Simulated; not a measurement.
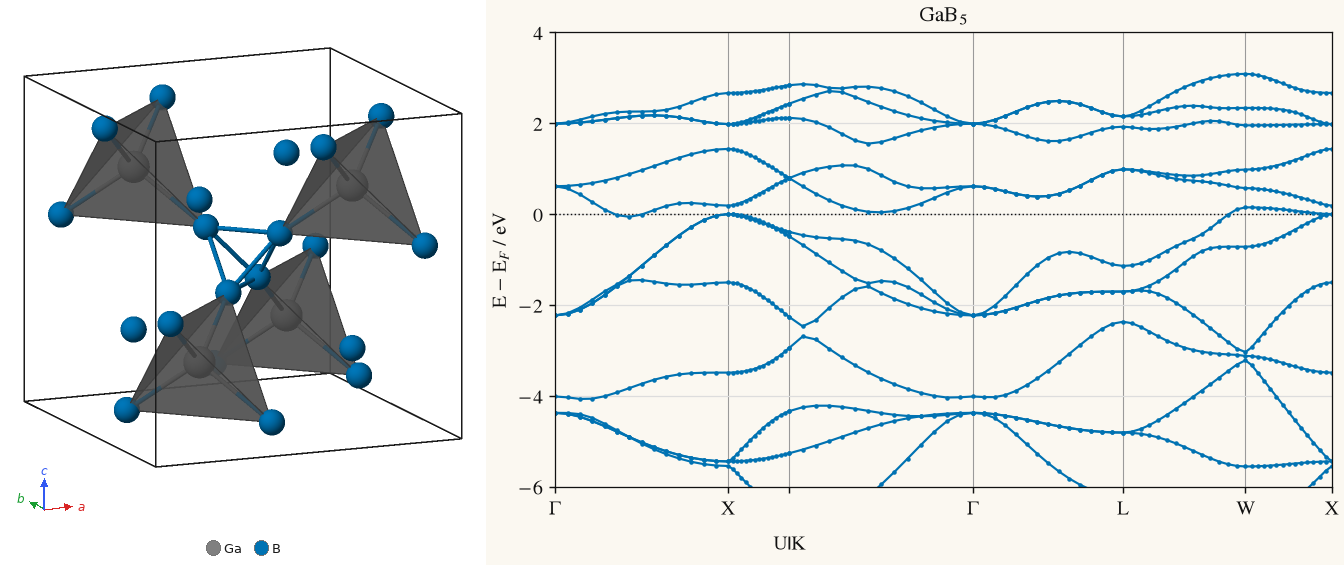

Band structure, beside the structure. Energies are counted from the Fermi level.

Input of the run:

```
crystal:
  lattice:
    - [0.0, 3.5854800869, 3.5854800869]
    - [3.5854800869, 0.0, 3.5854800869]
    - [3.5854800869, 3.5854800869, 0.0]
  atoms:
    - { symbol: Ga, position: [0.75, 0.75, 0.75] }
    - { symbol: B, position: [0.5842244291, 0.2473267126, 0.5842244291] }
    - { symbol: B, position: [0.5842244291, 0.5842244291, 0.5842244291] }
    - { symbol: B, position: [0.2473267126, 0.5842244291, 0.5842244291] }
    - { symbol: B, position: [0.5842244291, 0.5842244291, 0.2473267126] }
    - { symbol: B, position: [0.25, 0.25, 0.25] }
basis:
  ecutwfc: 420
kpoints:
  mp_grid: { grid: [10, 10, 10] }
  band_path:
    path:
      - [[0.0, 0.0, 0.0], [-0.5, -0.5, 0.0], [-0.375, -0.375, 0.25]]
      - [[-0.375, 0.0, 0.375], [0.0, 0.0, 0.0], [0.0, 0.0, 0.5], [-0.5, -0.25, 0.25], [-0.5, -0.5, 0.0]]
    npoints: 14
hamiltonian:
  xc: pbe
scf:
  occupations: { method: gaussian, width: 0.1 }
  n_extra_bands: 15
output:
  forces: true
  stress: true
  eigenvalues: true
  populations: true
  dos: { projected: true, de: 0.02, nscf_kmesh: { grid: [15, 15, 15] } }
  bader: true
  write_density: true
  write_potential: true
  elf: true
  volumetric_format: npy
```

Command:
```bash
dft run input.yaml --threads 1 --pin off --max-ram 2048MiB --backend cpu --events-out ev --progress --plain --runs-dir out
```

Does this material conduct, going by its bands?

Answer. A metal: bands cross the Fermi level along this path.

The structure is an invented one, so it need not be a known or stable phase.

Run time: the PBE single point behind this (6 atoms in its input) took 89 s on one thread of Arm Neoverse V2, with a peak memory of 0.45 GiB. The host was shared with other jobs. The program was a development build.
